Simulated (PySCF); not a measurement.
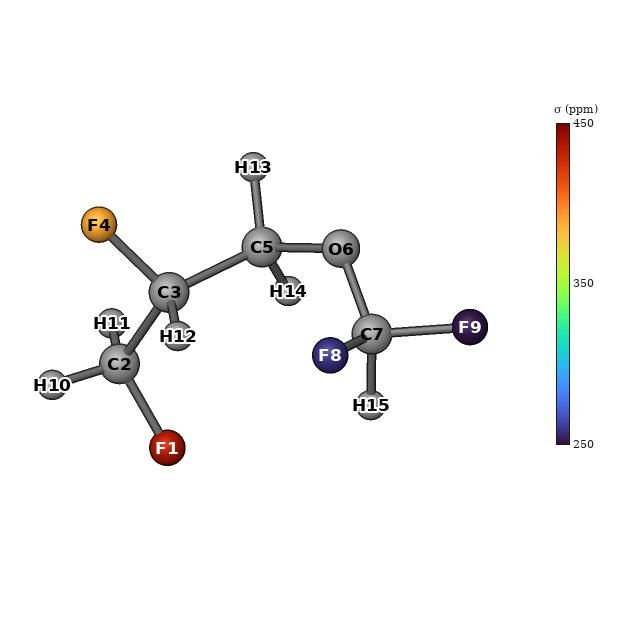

Atoms are coloured by their isotropic NMR shieldings (F only, the others grey). Geometry: a frame of a GFN2-xTB molecular-dynamics simulation, not a minimum. Properties computed with GIAO PBE0/pcSseg-1 NMR shielding, non-relativistic, gas phase (PySCF 2.14.0).

**Which F atom is the most shielded (lowest chemical shift)?**

F1 (434.5 ppm).

**Which F atom is the least shielded (highest chemical shift)?**

F9 (251.9 ppm).

**How wide is the range of F shifts?**

182.6 ppm.

Give the isotropic NMR shieldings of the F atoms atom by atom.

| atom | σ (ppm) |
| --- | --- |
| F1 | 434.5 |
| F4 | 388.7 |
| F8 | 259.3 |
| F9 | 251.9 |

The PBE0/pcSseg-1 NMR shielding run behind this (15 atoms in its input) took 68 s on one thread (processor not recorded).
